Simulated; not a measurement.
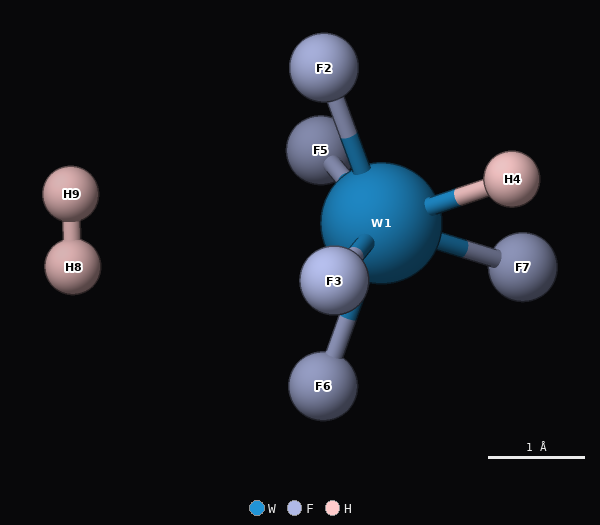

**Figure 1.** The structure as given in the input (ball-and-stick view, seen at a tilt; atoms are numbered from 1 in the order of the input). Sticks mark near contacts.

Nudged elastic band, with input and output: WH$_{3}$F$_{5}$

The run: nudged elastic band of WH$_{3}$F$_{5}$. Method and program: RKS B3LYP/def2-SVP.

One setting was made poor on purpose. It belongs to a series of runs on one base structure; here: band between the two ends. Figures and captions count atoms from 1; the log counts them from 0 in places.

**Input file**
```yaml
crystal:
  periodic: [false, false, false]
  atoms:
    - { symbol: W, position_ang: [0.044438, 0.156682, -0.162173] }
    - { symbol: F, position_ang: [0.1079, 0.98365, 1.502507] }
    - { symbol: F, position_ang: [1.89402, 0.318164, -0.046247] }
    - { symbol: H, position_ang: [0.230808, 1.764807, -0.655247] }
    - { symbol: F, position_ang: [-1.456263, -0.614926, 0.627084] }
    - { symbol: F, position_ang: [0.55116, -1.416827, -1.025032] }
    - { symbol: F, position_ang: [-1.068225, 0.395268, -1.632604] }
    - { symbol: H, position_ang: [1.127129, -2.279489, 1.720924] }
    - { symbol: H, position_ang: [0.865734, -1.845229, 2.287987] }
basis:
  gaussian: { orbitals: def2-SVP }
hamiltonian:
  xc: b3lyp
neb:
  order_check: false
  images: 7
  f_tol: 0.03
  max_iterations: 60
  initial_path: linear
  final_atoms:
    - { symbol: W, position_ang: [0.22090789, -0.09377944, -0.23334619] }
    - { symbol: F, position_ang: [-0.06770039, -0.69958317, 2.16172767] }
    - { symbol: F, position_ang: [1.45634894, 0.82219947, -1.27904147] }
    - { symbol: H, position_ang: [0.76281161, 1.14014084, 0.79466583] }
    - { symbol: F, position_ang: [-1.40491993, 0.56406855, 0.37976008] }
    - { symbol: F, position_ang: [0.11888966, -1.95276197, 0.07437156] }
    - { symbol: F, position_ang: [-0.49952663, -0.33408424, -1.97388229] }
    - { symbol: H, position_ang: [1.68271502, -0.35377402, 0.59023319] }
    - { symbol: H, position_ang: [0.02717482, -1.63032602, 2.10271063] }
```

Hardware: 4 threads of Arm Neoverse V1, 24 GiB of memory available, shared host.

Launch command:
```bash
dft run input.yaml --threads 4 --pin off --max-ram 5120MiB --backend cpu --events-out ev --progress --plain --runs-dir out
```

**Output**
```
Engine: dft, aarch64-unknown-linux-gnu
Functional definition: B3LYP
  parameter a0 = 0.2
  parameter ax = 0.72
  parameter ac = 0.81
  exchange = (1 - a0 - ax)*slater_x + ax*b88_x + a0*exact_x
  correlation = (1 - ac)*vwn_rpa_c + ac*lyp_c
1211 factors; integrals over basis functions are off by at most 2.5e-4 eV
mean field evaluation 1: about -15441.4376 eV, gradient 8.2e1 eV
mean field evaluation 2: about -15339.8895 eV, gradient 2.6e2 eV
mean field evaluation 4: about -15453.2235 eV, gradient 1.4e1 eV
mean field evaluation 8: about -15453.6198 eV, gradient 4.3e-1 eV
mean field evaluation 16: about -15453.6203 eV, gradient 1.1e-4 eV
mean field -15453.62027617 eV, -567.9100703093 hartree, gradient 7.9e-5 eV, S^2 0.000000; 0 other end points of the search recorded, 0 dependent functions left out
the calculation of the forces begins
reference -15453.62059768 eV, -567.9100821246 hartree; 31, 31 occupied and 86, 86 virtual orbitals, 1211 factors
1217 factors; integrals over basis functions are off by at most 1.5e-3 eV
mean field evaluation 32: about -15452.6428 eV, gradient 1.1e-3 eV
mean field -15452.64282912 eV, -567.8741497925 hartree, gradient 2.1e-5 eV, S^2 0.000000; 0 other end points of the search recorded, 0 dependent functions left out
[... from here on the field's lines of each further geometry are left out, up to the last ...]
NEB iter   1: max|band force component| = 9.438e0 eV/Å  barrier→ = 8.8386 eV  barrier← = 7.8611 eV  Δτ_max = 0.2000 Å  (285 SCF iters)
NEB iter   2: max|band force component| = 4.602e0 eV/Å  barrier→ = 6.0969 eV  barrier← = 5.1194 eV  Δτ_max = 0.2000 Å  (274 SCF iters)
NEB iter   3: max|band force component| = 4.011e0 eV/Å  barrier→ = 4.6035 eV  barrier← = 3.6261 eV  Δτ_max = 0.2000 Å  (270 SCF iters)
NEB iter   4: max|band force component| = 2.186e0 eV/Å  barrier→ = 3.3051 eV  barrier← = 2.3277 eV  Δτ_max = 0.2000 Å  (262 SCF iters)
NEB iter   5: max|band force component| = 1.228e0 eV/Å  barrier→ = 2.7590 eV  barrier← = 1.7816 eV  Δτ_max = 0.1983 Å  (254 SCF iters)
NEB iter   6: max|band force component| = 1.146e0 eV/Å  barrier→ = 2.3936 eV  barrier← = 1.4162 eV  Δτ_max = 0.1996 Å  (264 SCF iters)
NEB iter   7: max|band force component| = 1.642e0 eV/Å  barrier→ = 1.8959 eV  barrier← = 0.9184 eV  Δτ_max = 0.1000 Å  (261 SCF iters)
NEB iter   8: max|band force component| = 1.362e0 eV/Å  barrier→ = 1.4781 eV  barrier← = 0.5007 eV  Δτ_max = 0.1000 Å  (240 SCF iters)
NEB iter   9: max|band force component| = 7.494e-1 eV/Å  barrier→ = 1.3409 eV  barrier← = 0.3634 eV  Δτ_max = 0.2000 Å  (240 SCF iters)
NEB iter  10: max|band force component| = 1.785e0 eV/Å  barrier→ = 1.5353 eV  barrier← = 0.5579 eV  Δτ_max = 0.1009 Å  (239 SCF iters)
NEB iter  11: max|band force component| = 1.282e0 eV/Å  barrier→ = 1.6095 eV  barrier← = 0.6321 eV  Δτ_max = 0.1038 Å  (238 SCF iters)
NEB iter  12: max|band force component| = 9.995e-1 eV/Å  barrier→ = 1.6637 eV  barrier← = 0.6863 eV  Δτ_max = 0.0992 Å  (238 SCF iters)
NEB iter  13: max|band force component| = 1.310e0 eV/Å  barrier→ = 1.5788 eV  barrier← = 0.6014 eV  Δτ_max = 0.0500 Å  (239 SCF iters)
NEB iter  14: max|band force component| = 1.114e0 eV/Å  barrier→ = 1.4760 eV  barrier← = 0.4985 eV  Δτ_max = 0.1000 Å  (235 SCF iters)
NEB iter  15: max|band force component| = 8.208e-1 eV/Å  barrier→ = 1.2591 eV  barrier← = 0.2817 eV  Δτ_max = 0.1006 Å  (241 SCF iters)
NEB iter  16: max|band force component| = 7.343e-1 eV/Å  barrier→ = 1.0665 eV  barrier← = 0.0891 eV  Δτ_max = 0.1000 Å  (240 SCF iters)
NEB iter  17: max|band force component| = 6.390e-1 eV/Å  barrier→ = 1.0593 eV  barrier← = 0.0819 eV  Δτ_max = 0.1001 Å  (237 SCF iters)
NEB iter  18: max|band force component| = 4.338e-1 eV/Å  barrier→ = 1.0581 eV  barrier← = 0.0807 eV  CI = image 7  Δτ_max = 0.1001 Å  (233 SCF iters)
NEB iter  19: max|band force component| = 3.084e-1 eV/Å  barrier→ = 1.0623 eV  barrier← = 0.0848 eV  CI = image 7  Δτ_max = 0.0988 Å  (233 SCF iters)
NEB iter  20: max|band force component| = 2.637e-1 eV/Å  barrier→ = 1.0616 eV  barrier← = 0.0841 eV  CI = image 7  Δτ_max = 0.2000 Å  (231 SCF iters)
NEB iter  21: max|band force component| = 3.166e-1 eV/Å  barrier→ = 1.0442 eV  barrier← = 0.0667 eV  CI = image 7  Δτ_max = 0.0999 Å  (232 SCF iters)
NEB iter  22: max|band force component| = 2.511e-1 eV/Å  barrier→ = 1.0427 eV  barrier← = 0.0653 eV  CI = image 7  Δτ_max = 0.0390 Å  (237 SCF iters)
NEB iter  23: max|band force component| = 9.157e-2 eV/Å  barrier→ = 1.0412 eV  barrier← = 0.0637 eV  CI = image 7  Δτ_max = 0.0972 Å  (239 SCF iters)
NEB iter  24: max|band force component| = 1.238e-1 eV/Å  barrier→ = 1.0409 eV  barrier← = 0.0634 eV  CI = image 7  Δτ_max = 0.0487 Å  (226 SCF iters)
NEB iter  25: max|band force component| = 5.696e-2 eV/Å  barrier→ = 1.0408 eV  barrier← = 0.0634 eV  CI = image 7  Δτ_max = 0.0711 Å  (234 SCF iters)
NEB iter  26: max|band force component| = 3.741e-2 eV/Å  barrier→ = 1.0408 eV  barrier← = 0.0633 eV  CI = image 7  Δτ_max = 0.0510 Å  (235 SCF iters)
the calculation of the forces begins
reference -15452.77643888 eV, -567.8790598608 hartree; 31, 31 occupied and 86, 86 virtual orbitals, 1214 factors
1217 factors; integrals over basis functions are off by at most 9.4e-4 eV
mean field -15452.57955679 eV, -567.8718245773 hartree, gradient 1.7e-5 eV, S^2 0.000000; 1 other end points of the search recorded, 0 dependent functions left out
the calculation of the forces begins
reference -15452.57987053 eV, -567.8718361070 hartree; 31, 31 occupied and 86, 86 virtual orbitals, 1217 factors
NEB iter  27: max|band force component| = 2.447e-2 eV/Å  barrier→ = 1.0407 eV  barrier← = 0.0633 eV  CI = image 7  Δτ_max = 0.0000 Å  (462 SCF iters)
```

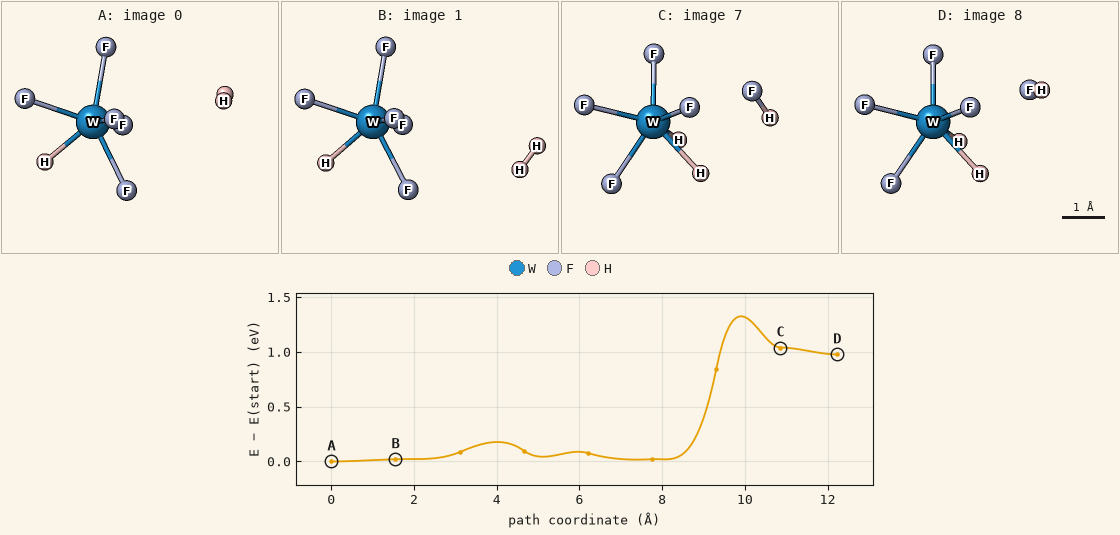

**Figure 2.** Images of the last band (counted from 0; ball-and-stick, seen at a tilt) above the energy along the path; the line is a cubic interpolation that uses the forces. The highest image is number 7, 1.041 eV above the start and 0.063 eV above the end (the climbing image); the end lies 0.977 eV above the start. The path is 12.23 Å long. The band converged in 27 iterations.

```
WARN: NEB: the barrier is in doubt: the path turns back at the climbing image. Check it with more images (neb.images), a lower neb.f_tol or relaxed end points
Total energy: -15452.57987053 eV, -567.8718361070 hartree
Atom 0 at     0.206104    -0.241891    -0.323110 Å, force    -0.008368    -0.004164    -0.009034 eV/Å
Atom 1 at    -0.292481    -0.819762     2.113955 Å, force     0.006769     0.003428     0.000716 eV/Å
Atom 2 at     1.572514     0.673481    -1.197777 Å, force     0.000284     0.000017     0.000858 eV/Å
Atom 3 at     0.653456     0.951201     0.805814 Å, force     0.000142     0.001527     0.002724 eV/Å
Atom 4 at    -1.463000     0.406940     0.173195 Å, force     0.000773     0.000921    -0.000870 eV/Å
Atom 5 at     0.017571    -2.078376    -0.112025 Å, force     0.001333     0.000032    -0.000734 eV/Å
Atom 6 at    -0.348846    -0.365837    -2.131219 Å, force     0.001825     0.000972     0.007512 eV/Å
Atom 7 at     1.573479    -0.592369     0.628054 Å, force     0.001956    -0.001421     0.001935 eV/Å
Atom 8 at     0.377904    -0.471286     2.660312 Å, force    -0.004715    -0.001312    -0.003107 eV/Å
Dipole moment:     0.227300     0.052023     0.760029 e Å
this run last wrote the band of iteration 27 to [file]
```

**The last band as extended XYZ (Å, eV, eV/Å)**
```
9
Properties=species:S:1:pos:R:3:forces:R:3 image=0 energy=-15453.62028
W     0.0444    0.1567   -0.1622    0.0006   0.0090   0.0033
F     0.1079    0.9837    1.5025   -0.0018   0.0016  -0.0017
F     1.8940    0.3182   -0.0462   -0.0004  -0.0021   0.0018
H     0.2308    1.7648   -0.6552    0.0032  -0.0014   0.0002
F    -1.4563   -0.6149    0.6271   -0.0023  -0.0001   0.0002
F     0.5512   -1.4168   -1.0250   -0.0008  -0.0003  -0.0014
F    -1.0682    0.3953   -1.6326   -0.0013  -0.0046  -0.0008
H     1.1271   -2.2795    1.7209    0.0054  -0.0041  -0.0068
H     0.8657   -1.8452    2.2880   -0.0027   0.0021   0.0051
9
Properties=species:S:1:pos:R:3:forces:R:3 image=1 energy=-15453.59992
W    -0.1533    0.1439   -0.2872   -0.0051  -0.0242  -0.0061
F    -0.1370    0.8327    1.4385    0.0003   0.0071   0.0036
F     1.6645   -0.0783    0.0421   -0.0016   0.0010   0.0058
H     0.3968    1.7116   -0.6131   -0.0094   0.0094  -0.0251
F    -1.8462   -0.3886    0.2797    0.0047  -0.0033   0.0059
F     0.1475   -1.4391   -1.2242    0.0033   0.0034   0.0001
F    -1.0300    0.6902   -1.8328    0.0129   0.0110   0.0184
H     1.8652   -1.8682    2.1439   -0.0005  -0.0021   0.0032
H     1.3892   -2.1419    2.6703   -0.0045  -0.0023  -0.0058
9
Properties=species:S:1:pos:R:3:forces:R:3 image=2 energy=-15453.53454
W    -0.3660    0.0723   -0.3399   -0.0100  -0.0133   0.0072
F    -0.3751    0.3304    1.4922    0.0283   0.0272   0.0058
F     1.4289   -0.3775   -0.1120    0.0118  -0.0233   0.1533
H     0.3931    1.5920   -0.3401   -0.0090   0.0211  -0.0749
F    -2.2062    0.0536   -0.0761    0.0075  -0.0011   0.0646
F    -0.3272   -1.5790   -1.2159   -0.0092   0.0301  -0.1550
F    -0.7566    0.8122   -1.9967   -0.0161  -0.0413   0.0022
H     2.3796   -1.7347    2.2446   -0.0034   0.0100  -0.0061
H     2.1263   -1.7072    2.9613    0.0002  -0.0095   0.0030
9
Properties=species:S:1:pos:R:3:forces:R:3 image=3 energy=-15453.52171
W    -0.3978    0.0661   -0.4028   -0.0033   0.0038  -0.0143
F    -0.5651    0.1500    1.4408   -0.0616  -0.1123  -0.0134
F     1.3271   -0.1835   -1.0596   -0.0192   0.0984  -0.2259
H     0.3810    1.5050    0.0568   -0.0063  -0.0263   0.1290
F    -2.2541   -0.0788   -0.4346    0.0270   0.1435  -0.0689
F    -0.2207   -1.7874   -0.2312    0.0489  -0.0479   0.2307
F    -0.7001    1.0750   -1.9245    0.0171  -0.0618  -0.0274
H     2.4924   -1.6949    2.2323    0.0063  -0.0074   0.0014
H     2.2341   -1.5893    2.9401   -0.0089   0.0101  -0.0113
9
Properties=species:S:1:pos:R:3:forces:R:3 image=4 energy=-15453.54370
W    -0.4245   -0.0105   -0.3809   -0.0057   0.0058   0.0078
F    -0.6436   -0.3168    1.4444    0.0043  -0.0497  -0.0012
F     1.3018    0.2390   -1.0291    0.0006   0.0403   0.0152
H     0.1095    1.4579    0.2779   -0.0165  -0.0023   0.0243
F    -2.1270    0.7076   -0.2145    0.0106   0.1099   0.0186
F     0.0573   -1.8120   -0.3231    0.0195  -0.0061  -0.0199
F    -0.9222    0.0551   -2.1700   -0.0068  -0.1030  -0.0349
H     2.7033   -1.5166    2.2166    0.0062  -0.0006  -0.0004
H     2.2422   -1.3416    2.7958   -0.0121   0.0055  -0.0094
9
Properties=species:S:1:pos:R:3:forces:R:3 image=5 energy=-15453.59924
W    -0.3403   -0.2257   -0.2241   -0.0059  -0.0018  -0.0022
F    -0.8538   -0.7104    1.4967   -0.0055   0.0005  -0.0047
F     1.3407    0.0927   -0.9527   -0.0028  -0.0022   0.0010
H     0.3116    1.0779    0.6368   -0.0044   0.0003  -0.0030
F    -1.8488    0.8543   -0.1019   -0.0028   0.0008  -0.0044
F     0.1749   -2.0170   -0.2376   -0.0028   0.0045  -0.0009
F    -0.9108   -0.2745   -1.9970   -0.0031   0.0022  -0.0030
H     2.4617   -0.5817    1.7253    0.0133  -0.0004   0.0101
H     1.9615   -0.7534    2.2717    0.0139  -0.0038   0.0072
9
Properties=species:S:1:pos:R:3:forces:R:3 image=6 energy=-15452.77612
W    -0.0320   -0.2741   -0.0875   -0.3524  -0.0222   0.3987
F    -0.5767   -0.7112    1.7292   -0.6004   0.0880  -0.7062
F     1.4806    0.3540   -1.0034   -0.0239  -0.4694   0.4547
H     0.5186    1.0776    0.7609   -0.2335   0.1757   0.0196
F    -1.6376    0.6083    0.0578   -0.2694   0.3759  -0.2709
F     0.3207   -2.1048   -0.0683    0.4923  -0.0197  -0.0418
F    -0.6051   -0.4325   -1.8691   -0.2599   0.0296   0.3816
H     1.6634   -0.5469    1.2270    0.1137   0.0302   1.0672
H     1.1647   -0.5084    1.8705    1.1334  -0.1881  -1.3029
9
Properties=species:S:1:pos:R:3:forces:R:3 image=7 energy=-15452.57956
W     0.2061   -0.2419   -0.3231   -0.0084  -0.0042  -0.0090
F    -0.2925   -0.8198    2.1140    0.0068   0.0034   0.0007
F     1.5725    0.6735   -1.1978    0.0003   0.0000   0.0009
H     0.6535    0.9512    0.8058    0.0001   0.0015   0.0027
F    -1.4630    0.4069    0.1732    0.0008   0.0009  -0.0009
F     0.0176   -2.0784   -0.1120    0.0013   0.0000  -0.0007
F    -0.3488   -0.3658   -2.1312    0.0018   0.0010   0.0075
H     1.5735   -0.5924    0.6281    0.0020  -0.0014   0.0019
H     0.3779   -0.4713    2.6603   -0.0047  -0.0013  -0.0031
9
Properties=species:S:1:pos:R:3:forces:R:3 image=8 energy=-15452.64283
W     0.2561   -0.1381   -0.2483    0.0305  -0.0263  -0.0163
F    -0.1984   -0.5565    2.1611   -0.0093   0.0109   0.0055
F     1.5437    0.7289   -1.2726   -0.0067  -0.0001  -0.0028
H     0.6862    1.1918    0.7106   -0.0060  -0.0002   0.0075
F    -1.4281    0.5151    0.1862   -0.0140   0.0084   0.0094
F     0.1788   -1.9683    0.2048    0.0064   0.0174  -0.0025
F    -0.3232   -0.5417   -2.0112    0.0005   0.0015   0.0063
H     1.6571   -0.2837    0.6997   -0.0045  -0.0097  -0.0011
H    -0.0755   -1.4855    2.1869    0.0033  -0.0017  -0.0059
```

**Results in brief**

| quantity | value |
| --- | --- |
| outcome | converged |
| highest image above the start | 1.041 eV |
| highest image above the end | 0.063 eV |
| wall time | 7.1 min (CPU time 27 min) |
| peak memory | 0.3 GiB |

**Remarks**

A deliberately poor setting: straight start. Whether the highest image is a saddle point, and of what order, was not checked.
